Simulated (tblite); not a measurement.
## Geometry relaxation of C2H5FO2Si2

The run: geometry relaxation of C2H5FO2Si2. Method and program: GFN2-xTB geometry optimisation, gas phase (tblite 0.8.0).

It belongs to a series of runs on one base structure; here: H on C replaced by F.

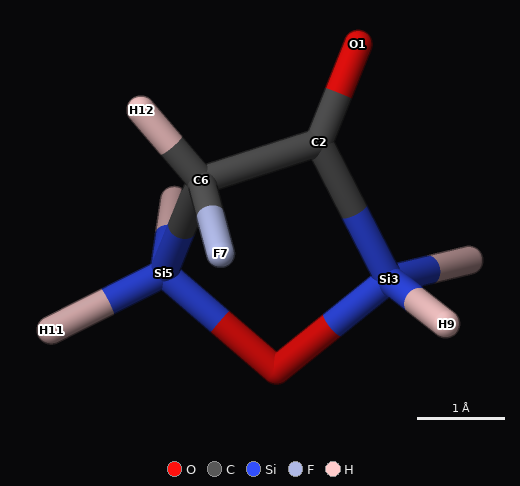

Fig. 1: The structure as given in the input (stick view, seen at a tilt; atoms are numbered from 1 in the order of the input). Bond lengths as drawn: C–C 1.50 Å, C–F 1.38 Å, C–H 1.08 Å, C–O 1.22 Å, C–Si 1.86 to 1.88 Å, H–Si 1.45 to 1.47 Å and O–Si 1.72 Å.

## Input file
```
{"job": {"kind": "relax", "xc": "GFN2-xTB", "basis": "xTB"}, "charge": 0, "multiplicity": 1}
O     -0.744800     1.145500     1.981200
C     -0.490600     0.704000     0.873600
Si    -1.392100    -0.615900    -0.069000
O     -0.205700    -1.329500    -1.095400
Si     1.229100    -0.686500    -0.409000
C      0.649000     1.063600    -0.029100
F      0.070500     1.566600    -1.172200
H     -2.003900    -1.582700     0.819900
H     -2.367500     0.122800    -0.889800
H      1.504000    -1.355900     0.874700
H      2.349700    -0.716200    -1.346500
H      1.403500     1.683500     0.435700
```

The first line tells a small driver script what to run in tblite; the rest is the geometry in Å.

Run on 1 CPU thread, shared host.

Run as:
```bash
OMP_NUM_THREADS=1 python <driver script> task.json out
```

## Log
```
step      E/eV     max force
  0    -631.03039    2.865
  1    -631.26183    1.834
  2    -631.39721    1.289
  3    -631.46141    0.747
  4    -631.54502    0.922
  5    -631.59014    0.775
  6    -631.62427    0.524
  7    -631.65145    0.416
  8    -631.67787    0.523
  9    -631.70303    0.623
 10    -631.73024    0.531
 11    -631.75074    0.330
 12    -631.76523    0.321
 13    -631.77676    0.288
 14    -631.78563    0.290
 15    -631.79230    0.236
 16    -631.79880    0.198
 17    -631.80656    0.250
 18    -631.81532    0.272
 19    -631.82279    0.232
 20    -631.82892    0.222
 21    -631.83516    0.250
 22    -631.84221    0.272
 23    -631.84921    0.216
 24    -631.85437    0.154
 25    -631.85747    0.175
 26    -631.86008    0.197
 27    -631.86268    0.158
 28    -631.86441    0.107
 29    -631.86550    0.105
 30    -631.86645    0.095
 31    -631.86756    0.120
 32    -631.86879    0.105
 33    -631.86974    0.069
 34    -631.87027    0.049
 35    -631.87060    0.042
 36    -631.87090    0.052
 37    -631.87124    0.051
 38    -631.87162    0.063
 39    -631.87200    0.063
 40    -631.87229    0.044
 41    -631.87252    0.048
 42    -631.87275    0.055
 43    -631.87296    0.053
 44    -631.87312    0.038
 45    -631.87320    0.021
 46    -631.87326    0.027
 47    -631.87333    0.032
 48    -631.87343    0.031
 49    -631.87351    0.023
 50    -631.87356    0.016
 51    -631.87358    0.015
 52    -631.87360    0.016
 53    -631.87362    0.015
 54    -631.87363    0.010
 55    -631.87364    0.005
```

## Trajectory as extended XYZ (Å, eV, eV/Å), 18 of the 56 frames kept, from step=0 to step=55
```
12
Properties=species:S:1:pos:R:3:forces:R:3 step=0 energy=-631.03039
O    -0.7448    1.1455    1.9812    0.6510  -0.2670  -0.7620
C    -0.4906    0.7040    0.8736   -0.3280   0.8350   1.2880
Si   -1.3921   -0.6159   -0.0690   -1.5170  -1.1420  -1.7680
O    -0.2057   -1.3295   -1.0954    0.6240   1.6190   2.2800
Si    1.2291   -0.6865   -0.4090    0.0720  -1.7030  -1.1110
C     0.6490    1.0636   -0.0291    0.1040  -0.1360   0.9010
F     0.0705    1.5666   -1.1722    0.3860   0.4810  -0.1770
H    -2.0039   -1.5827    0.8199    0.1640  -0.2050   0.0030
H    -2.3675    0.1228   -0.8898    0.2250  -0.3250  -0.0490
H     1.5040   -1.3559    0.8747    0.0190   0.0710  -0.2330
H     2.3497   -0.7162   -1.3465   -0.3620  -0.0450  -0.0120
H     1.4035    1.6835    0.4357   -0.0360   0.8180  -0.3590
12
Properties=species:S:1:pos:R:3:forces:R:3 step=3 energy=-631.46141
O    -0.7205    1.1487    1.9882    0.2280  -0.1600  -0.1500
C    -0.5123    0.7111    0.8815   -0.3190  -0.0730   0.0700
Si   -1.4540   -0.6496   -0.1235   -0.2910   0.3420   0.4530
O    -0.1900   -1.2668   -0.9987   -0.2550  -0.0720   0.2800
Si    1.2429   -0.7426   -0.4372    0.3680   0.4020   0.4380
C     0.6573    1.0488    0.0014    0.1460  -0.1530  -0.0350
F     0.0977    1.5853   -1.1689    0.4630  -0.0060   0.2590
H    -1.9963   -1.5984    0.8192    0.0240  -0.3240  -0.0150
H    -2.3687    0.1118   -0.9080   -0.3760   0.0350  -0.6440
H     1.5068   -1.3549    0.8611    0.1520  -0.1560  -0.0370
H     2.3374   -0.7211   -1.3582    0.0560  -0.1360  -0.4700
H     1.4010    1.7271    0.4173   -0.1960   0.2990  -0.1510
12
Properties=species:S:1:pos:R:3:forces:R:3 step=6 energy=-631.62427
O    -0.6850    1.1346    1.9941   -0.1170  -0.0570   0.2820
C    -0.5444    0.7093    0.8789    0.4490   0.2410  -0.1210
Si   -1.5248   -0.6219   -0.1040    0.0180   0.1540  -0.0720
O    -0.2069   -1.2400   -0.9038    0.1810   0.0120   0.2200
Si    1.2871   -0.7242   -0.4120   -0.3030  -0.0580  -0.1530
C     0.6756    1.0342    0.0198   -0.1270   0.3420   0.0810
F     0.1689    1.5941   -1.1466    0.0200  -0.0440  -0.3530
H    -1.9914   -1.6487    0.8156   -0.0650  -0.0040  -0.1170
H    -2.4141    0.1031   -0.9991    0.0320  -0.2590  -0.1120
H     1.5349   -1.3809    0.8576    0.2770  -0.1610   0.0930
H     2.3293   -0.7432   -1.4236   -0.2930  -0.0950  -0.0940
H     1.3720    1.7830    0.3971   -0.0720  -0.0720   0.3460
12
Properties=species:S:1:pos:R:3:forces:R:3 step=10 energy=-631.73024
O    -0.6681    1.1025    2.0303    0.2510  -0.0640  -0.2540
C    -0.5214    0.7583    0.8783   -0.5130   0.0060   0.1370
Si   -1.5545   -0.5705   -0.0894    0.1060  -0.1080   0.0010
O    -0.2068   -1.2337   -0.8084   -0.1590  -0.1130  -0.1290
Si    1.2795   -0.7171   -0.3926    0.1550   0.0590   0.2960
C     0.6722    1.0856    0.0293    0.0990  -0.1520  -0.0140
F     0.2290    1.5864   -1.1967    0.1220  -0.0160   0.1810
H    -2.0034   -1.6669    0.7762   -0.0830   0.2890  -0.1250
H    -2.4349    0.0341   -1.0863    0.1520  -0.1760   0.0740
H     1.6196   -1.4212    0.8542    0.1430   0.1590  -0.2130
H     2.2435   -0.7768   -1.4852   -0.3240   0.0390   0.0550
H     1.3465    1.8185    0.4641    0.0520   0.0780  -0.0080
12
Properties=species:S:1:pos:R:3:forces:R:3 step=13 energy=-631.77676
O    -0.6387    1.0850    2.0381   -0.0360   0.0530   0.0770
C    -0.5493    0.7822    0.8739    0.2010  -0.0870  -0.1870
Si   -1.5525   -0.5571   -0.0900   -0.0070  -0.0620  -0.1170
O    -0.2122   -1.2426   -0.7751    0.1510  -0.0190  -0.0200
Si    1.2767   -0.7080   -0.3593   -0.1100   0.0910  -0.0970
C     0.6753    1.0981    0.0386   -0.0720  -0.0680   0.1630
F     0.2713    1.5810   -1.2049    0.1240   0.0590   0.1730
H    -2.0252   -1.6400    0.7451   -0.1970   0.0190   0.1870
H    -2.4229   -0.0249   -1.1181    0.0270   0.0170  -0.0790
H     1.6849   -1.4245    0.8340    0.1340   0.0260   0.1340
H     2.1557   -0.7878   -1.5081   -0.1210   0.0780  -0.0650
H     1.3381    1.8381    0.4999   -0.0920  -0.1060  -0.1690
12
Properties=species:S:1:pos:R:3:forces:R:3 step=16 energy=-631.79880
O    -0.6262    1.0770    2.0374   -0.1690  -0.0280  -0.0100
C    -0.5503    0.7840    0.8667    0.0230  -0.1220   0.1330
Si   -1.5537   -0.5618   -0.1011   -0.0330  -0.0440   0.0510
O    -0.2035   -1.2516   -0.7607   -0.0430  -0.0550   0.0300
Si    1.2730   -0.6980   -0.3456    0.1170  -0.1590   0.0080
C     0.6723    1.0945    0.0571    0.0810   0.0330  -0.1410
F     0.3092    1.5871   -1.1888   -0.0590   0.0580  -0.1290
H    -2.0626   -1.6196    0.7525   -0.1110   0.0650   0.1170
H    -2.4131   -0.0526   -1.1480    0.0300   0.0480  -0.1020
H     1.7357   -1.4175    0.8346    0.0410   0.1000   0.0260
H     2.0935   -0.7813   -1.5306    0.0100   0.1040  -0.1210
H     1.3269    1.8391    0.5006    0.1130  -0.0010   0.1380
12
Properties=species:S:1:pos:R:3:forces:R:3 step=19 energy=-631.82279
O    -0.6463    1.0665    2.0364   -0.0210  -0.0850  -0.1180
C    -0.5404    0.7621    0.8701   -0.2200   0.0410  -0.0620
Si   -1.5566   -0.5783   -0.1089   -0.0410   0.0410   0.1120
O    -0.1958   -1.2746   -0.7459   -0.1080  -0.0920   0.1700
Si    1.2810   -0.7102   -0.3392    0.0570   0.0350  -0.0710
C     0.6804    1.0926    0.0592    0.0990  -0.0860  -0.0160
F     0.3358    1.6038   -1.1868   -0.0980  -0.0520   0.0350
H    -2.1276   -1.5804    0.7869    0.0320   0.1270  -0.0580
H    -2.3902   -0.0719   -1.1901    0.1340  -0.0220   0.0450
H     1.7977   -1.3892    0.8455   -0.0210   0.0760  -0.0640
H     2.0294   -0.7510   -1.5731    0.1020   0.0460  -0.0830
H     1.3338    1.8298    0.5198    0.0840  -0.0290   0.1090
12
Properties=species:S:1:pos:R:3:forces:R:3 step=23 energy=-631.84921
O    -0.6768    1.0392    2.0178   -0.0330   0.0600   0.0840
C    -0.5588    0.7557    0.8500    0.2020   0.0730  -0.0190
Si   -1.5648   -0.5835   -0.1018    0.0550   0.0350  -0.0920
O    -0.2003   -1.3195   -0.6787    0.1400  -0.0590   0.1520
Si    1.2920   -0.7170   -0.3574   -0.1010   0.0290  -0.0780
C     0.6974    1.0758    0.0660   -0.1760   0.0350   0.0770
F     0.3448    1.6088   -1.1713    0.0390   0.0140   0.0640
H    -2.1925   -1.5142    0.8153   -0.0160  -0.0370   0.0470
H    -2.3348   -0.0970   -1.2275    0.0000   0.0300  -0.0760
H     1.8591   -1.3415    0.8361   -0.0180   0.0020  -0.1460
H     1.9836   -0.7098   -1.6343    0.0120  -0.0260   0.0770
H     1.3522    1.8023    0.5598   -0.1040  -0.1560  -0.0890
12
Properties=species:S:1:pos:R:3:forces:R:3 step=26 energy=-631.86008
O    -0.6862    1.0304    2.0173    0.0090   0.0880   0.0460
C    -0.5586    0.7646    0.8446   -0.1120  -0.0960   0.1310
Si   -1.5669   -0.5777   -0.1049   -0.0060  -0.0350   0.0060
O    -0.1934   -1.3469   -0.6208   -0.0570  -0.0750   0.0170
Si    1.2899   -0.7132   -0.3681    0.0290   0.0230   0.0490
C     0.6901    1.0727    0.0757    0.0260  -0.0130  -0.0870
F     0.3587    1.6124   -1.1612   -0.0290   0.0840  -0.0590
H    -2.2199   -1.4877    0.8236    0.0280   0.0310  -0.0320
H    -2.3102   -0.1131   -1.2598    0.0330   0.0160  -0.0500
H     1.8920   -1.3244    0.8103    0.0310  -0.0360  -0.0840
H     1.9568   -0.6987   -1.6573    0.0030  -0.0050   0.0570
H     1.3490    1.7808    0.5745    0.0450   0.0190   0.0060
12
Properties=species:S:1:pos:R:3:forces:R:3 step=29 energy=-631.86550
O    -0.6914    1.0366    2.0234    0.0040   0.0380  -0.0200
C    -0.5667    0.7606    0.8535    0.0000   0.0170  -0.0550
Si   -1.5672   -0.5805   -0.1093   -0.0240  -0.0100   0.0300
O    -0.1925   -1.3725   -0.5832   -0.0290   0.0080  -0.0110
Si    1.2868   -0.7097   -0.3698   -0.0340  -0.0210   0.0110
C     0.6853    1.0706    0.0751   -0.0070   0.0100   0.0200
F     0.3640    1.6257   -1.1598   -0.0660   0.0350   0.0480
H    -2.2375   -1.4656    0.8260   -0.0140  -0.0220  -0.0130
H    -2.2876   -0.1232   -1.2854    0.0700   0.0050   0.0090
H     1.9212   -1.3185    0.7849    0.0690  -0.0760   0.0240
H     1.9356   -0.6917   -1.6647    0.0240  -0.0050  -0.0210
H     1.3511    1.7675    0.5834    0.0080   0.0220  -0.0210
12
Properties=species:S:1:pos:R:3:forces:R:3 step=32 energy=-631.86879
O    -0.6957    1.0498    2.0206   -0.0370   0.0010  -0.0220
C    -0.5721    0.7593    0.8543    0.0730   0.0760   0.0010
Si   -1.5693   -0.5852   -0.1062    0.0300   0.0460   0.0060
O    -0.1972   -1.3850   -0.5715    0.0600   0.0400   0.0010
Si    1.2817   -0.7129   -0.3702    0.0340  -0.0450  -0.0100
C     0.6817    1.0691    0.0744   -0.0140   0.0060   0.0080
F     0.3486    1.6401   -1.1505   -0.0280  -0.0170   0.0300
H    -2.2461   -1.4605    0.8268   -0.0620  -0.0740   0.0340
H    -2.2635   -0.1210   -1.2926    0.0180   0.0130  -0.0170
H     1.9403   -1.3286    0.7735   -0.0030  -0.0190  -0.0390
H     1.9375   -0.6885   -1.6653   -0.0300  -0.0160   0.0210
H     1.3552    1.7625    0.5806   -0.0420  -0.0120  -0.0130
12
Properties=species:S:1:pos:R:3:forces:R:3 step=36 energy=-631.87090
O    -0.7000    1.0600    2.0205   -0.0160   0.0340   0.0170
C    -0.5712    0.7676    0.8557   -0.0180  -0.0490  -0.0010
Si   -1.5698   -0.5811   -0.1013   -0.0040  -0.0240   0.0180
O    -0.1952   -1.3849   -0.5583   -0.0070   0.0120   0.0050
Si    1.2836   -0.7161   -0.3688    0.0030   0.0420   0.0030
C     0.6805    1.0698    0.0747    0.0120  -0.0100   0.0140
F     0.3385    1.6449   -1.1450    0.0020  -0.0360  -0.0080
H    -2.2558   -1.4678    0.8237    0.0010   0.0210  -0.0380
H    -2.2471   -0.1217   -1.3015    0.0170   0.0050   0.0210
H     1.9546   -1.3421    0.7594    0.0020  -0.0070   0.0040
H     1.9311   -0.6928   -1.6653   -0.0040  -0.0050  -0.0350
H     1.3519    1.7635    0.5801    0.0130   0.0170   0.0010
12
Properties=species:S:1:pos:R:3:forces:R:3 step=39 energy=-631.87200
O    -0.7089    1.0693    2.0205   -0.0080   0.0280   0.0050
C    -0.5738    0.7662    0.8594    0.0210  -0.0040  -0.0020
Si   -1.5685   -0.5835   -0.0978    0.0100   0.0050  -0.0120
O    -0.1914   -1.3859   -0.5420    0.0110  -0.0300   0.0040
Si    1.2883   -0.7125   -0.3684   -0.0240  -0.0140  -0.0170
C     0.6829    1.0673    0.0789   -0.0420   0.0220   0.0410
F     0.3370    1.6403   -1.1418    0.0110  -0.0270   0.0120
H    -2.2736   -1.4614    0.8183    0.0020  -0.0060  -0.0120
H    -2.2273   -0.1265   -1.3083   -0.0050   0.0180   0.0120
H     1.9728   -1.3452    0.7467    0.0090  -0.0060   0.0210
H     1.9119   -0.6927   -1.6762    0.0160   0.0030  -0.0400
H     1.3516    1.7640    0.5847   -0.0010   0.0110  -0.0130
12
Properties=species:S:1:pos:R:3:forces:R:3 step=42 energy=-631.87275
O    -0.7168    1.0820    2.0203   -0.0010   0.0060   0.0060
C    -0.5732    0.7639    0.8643   -0.0240   0.0410   0.0270
Si   -1.5652   -0.5851   -0.0953    0.0160   0.0030  -0.0050
O    -0.1887   -1.3879   -0.5394   -0.0010  -0.0350  -0.0090
Si    1.2899   -0.7121   -0.3718    0.0200  -0.0250   0.0020
C     0.6807    1.0663    0.0836    0.0290  -0.0250  -0.0140
F     0.3302    1.6329   -1.1388   -0.0020  -0.0060  -0.0050
H    -2.2774   -1.4643    0.8129    0.0010  -0.0150  -0.0020
H    -2.2189   -0.1191   -1.3040   -0.0180   0.0220  -0.0080
H     1.9739   -1.3501    0.7426    0.0040   0.0110  -0.0030
H     1.9145   -0.6935   -1.6818   -0.0120   0.0120   0.0060
H     1.3520    1.7662    0.5813   -0.0110   0.0110   0.0060
12
Properties=species:S:1:pos:R:3:forces:R:3 step=45 energy=-631.87320
O    -0.7206    1.0915    2.0223    0.0030   0.0070  -0.0080
C    -0.5737    0.7662    0.8690    0.0030  -0.0100  -0.0120
Si   -1.5614   -0.5854   -0.0946   -0.0110  -0.0030   0.0010
O    -0.1870   -1.3904   -0.5427   -0.0080   0.0050   0.0060
Si    1.2920   -0.7143   -0.3731   -0.0040  -0.0030   0.0080
C     0.6817    1.0641    0.0856    0.0060  -0.0100  -0.0060
F     0.3263    1.6258   -1.1385   -0.0010  -0.0070  -0.0010
H    -2.2762   -1.4705    0.8075    0.0150   0.0000  -0.0120
H    -2.2191   -0.1109   -1.2993   -0.0020   0.0110   0.0070
H     1.9723   -1.3534    0.7424    0.0140   0.0060   0.0020
H     1.9165   -0.6939   -1.6831   -0.0120   0.0130   0.0110
H     1.3503    1.7705    0.5785   -0.0030  -0.0090   0.0040
12
Properties=species:S:1:pos:R:3:forces:R:3 step=49 energy=-631.87351
O    -0.7231    1.0982    2.0199   -0.0060  -0.0020  -0.0070
C    -0.5742    0.7659    0.8688    0.0060  -0.0050  -0.0010
Si   -1.5613   -0.5854   -0.0952    0.0050   0.0140  -0.0050
O    -0.1872   -1.3944   -0.5365    0.0060   0.0050   0.0080
Si    1.2921   -0.7175   -0.3710   -0.0050   0.0030   0.0010
C     0.6832    1.0600    0.0867   -0.0190   0.0120   0.0050
F     0.3262    1.6206   -1.1375    0.0070  -0.0040  -0.0080
H    -2.2777   -1.4709    0.8024   -0.0070  -0.0190   0.0110
H    -2.2155   -0.1058   -1.2995   -0.0020   0.0080   0.0010
H     1.9835   -1.3518    0.7402    0.0030  -0.0030   0.0010
H     1.9066   -0.6884   -1.6849    0.0020   0.0010  -0.0030
H     1.3485    1.7687    0.5805    0.0080  -0.0110  -0.0030
12
Properties=species:S:1:pos:R:3:forces:R:3 step=52 energy=-631.87360
O    -0.7240    1.1005    2.0192   -0.0020  -0.0040   0.0030
C    -0.5738    0.7657    0.8691   -0.0120   0.0100   0.0000
Si   -1.5615   -0.5842   -0.0949   -0.0040  -0.0110   0.0040
O    -0.1872   -1.3934   -0.5360   -0.0010  -0.0010  -0.0020
Si    1.2922   -0.7176   -0.3707    0.0030   0.0050   0.0030
C     0.6824    1.0600    0.0868    0.0030  -0.0010  -0.0040
F     0.3257    1.6181   -1.1387    0.0040   0.0010  -0.0040
H    -2.2753   -1.4754    0.8008   -0.0010  -0.0010  -0.0020
H    -2.2171   -0.1016   -1.2976    0.0010   0.0040   0.0040
H     1.9829   -1.3529    0.7406    0.0020   0.0000  -0.0010
H     1.9082   -0.6880   -1.6841   -0.0010   0.0010   0.0010
H     1.3486    1.7682    0.5795    0.0070  -0.0030  -0.0030
12
Properties=species:S:1:pos:R:3:forces:R:3 step=55 energy=-631.87364
O    -0.7249    1.1010    2.0191   -0.0020   0.0000  -0.0010
C    -0.5750    0.7665    0.8688    0.0020   0.0000  -0.0020
Si   -1.5619   -0.5852   -0.0946    0.0000  -0.0020   0.0040
O    -0.1871   -1.3932   -0.5361   -0.0010  -0.0010   0.0000
Si    1.2923   -0.7172   -0.3700   -0.0010  -0.0030  -0.0010
C     0.6819    1.0599    0.0864   -0.0010   0.0000   0.0010
F     0.3264    1.6173   -1.1398    0.0040   0.0030   0.0010
H    -2.2750   -1.4776    0.8005    0.0000   0.0010  -0.0030
H    -2.2172   -0.0990   -1.2961    0.0010  -0.0010   0.0030
H     1.9835   -1.3531    0.7407    0.0000   0.0010  -0.0010
H     1.9083   -0.6871   -1.6835    0.0000   0.0010   0.0010
H     1.3500    1.7669    0.5785   -0.0020   0.0020  -0.0020
```

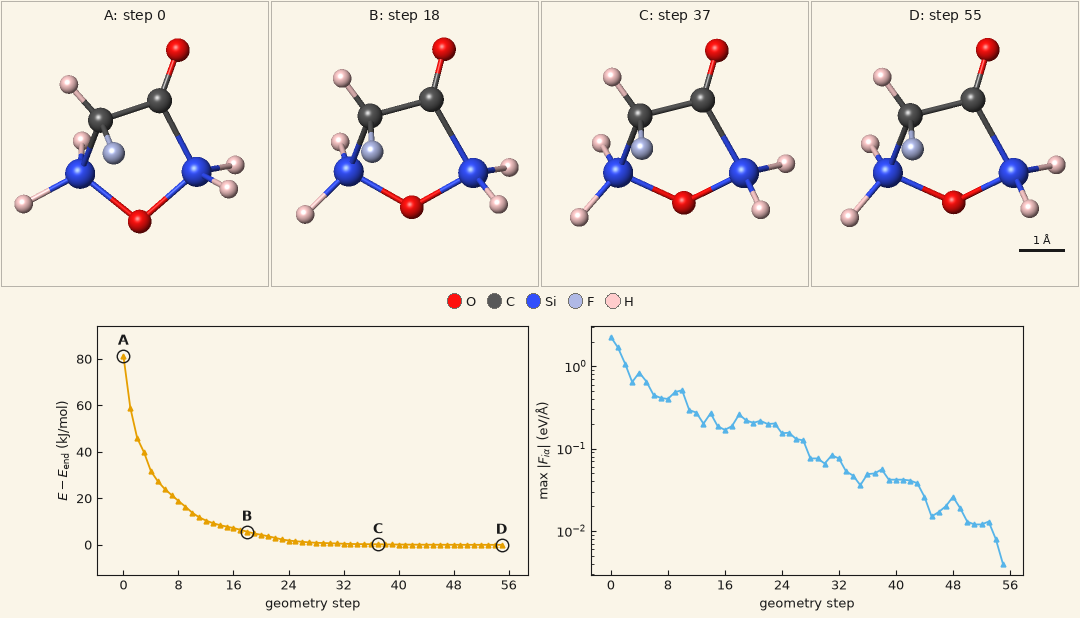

Fig. 2: Frames of the relaxation (ball-and-stick view, seen at a tilt) above the curves, on which the letters mark them (steps are counted from 0).

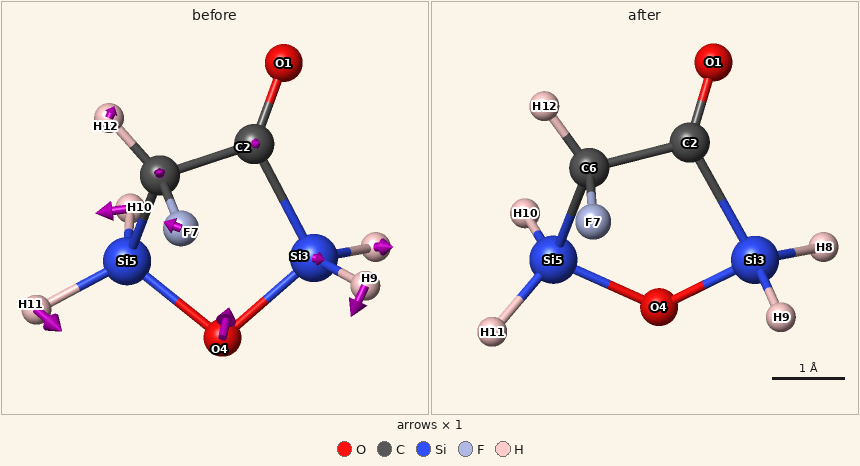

Fig. 3: Before (left) and after (right) the relaxation, at one scale (ball-and-stick view, seen at a tilt). The pink arrows give the displacements, at true length. The largest moves after the best rigid fit, 0.56 Å, are those of O4 and H11. Largest moves by element: H 0.56 Å, O 0.55 Å, F 0.27 Å, Si 0.18 Å, C 0.13 Å. Among the contacts that change: O4–Si5 1.716 → 1.635 Å, C2–Si3 1.856 → 1.931 Å, Si3–O4 1.723 → 1.655 Å, Si5–C6 1.882 → 1.934 Å. Among the angles that change: Si3–O4–Si5 100.5° → 121.5°, C2–Si3–O4 105.2° → 92.9°, C2–Si3–H9 104.4° → 114.1°. Over 55 geometry steps the energy falls by 81.4 kJ/mol. Largest force component: 2.3 eV/Å at the start, 0.004 eV/Å at the end. (Atoms are counted from 1 in the order of the input.)

## Results in brief

| quantity | value |
| --- | --- |
| outcome | converged |
| total energy | −631.8736 eV |
| peak memory | 0.18 GiB |

The GFN2-xTB geometry optimisation behind this (12 atoms in its input) took 0.28 s on one thread of Arm Neoverse V2. The machine was shared, so the time is rough.
